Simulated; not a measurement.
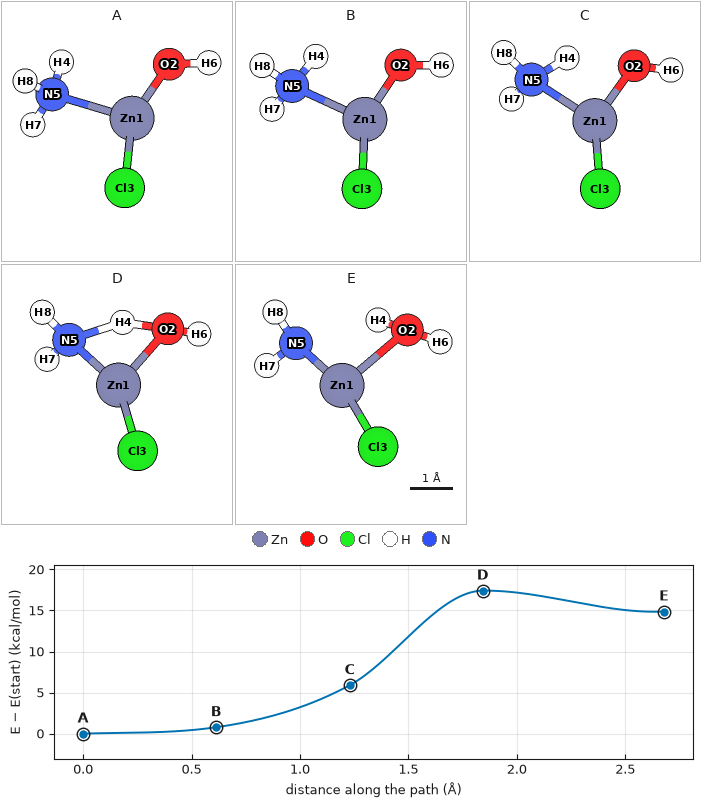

A nudged-elastic-band calculation for ZnNH₄OCl. Images are numbered from 0 (start) to 4 (end). Frames A to E are images 0, 1, 2, 3, 4. A ball-and-stick model, seen from a free direction.

Method: RKS r2SCAN-D4/cc-pVDZ. Run with 3 movable images; climbing image.

Read off the barrier and say what moves.

Answer. The energy climbs by 17.4 kcal/mol to image 3 and then falls by 2.5 kcal/mol, so the end point sits at +14.9 kcal/mol. A hydrogen atom shifts from one atom to another. Breaking: H4–N5 (1.02 → 1.36 at the top → 2.07 Å). Forming: O2–H4 (2.62 → 1.18 at the top → 0.98 Å). The band converged in 9 iterations. The largest component of the band force went from 4.3 to 0.046 eV/Å. The climbing image converged on the top of the path. Its curvatures weren't checked. The largest force component is 0.49 eV/Å at the start and 0.54 eV/Å at the end; unless such forces sit on atoms held in place, that end is no minimum, and the barrier measured from it can be far off.

Cost: 67 s on 8 threads of Arm Neoverse V2, on a shared host.
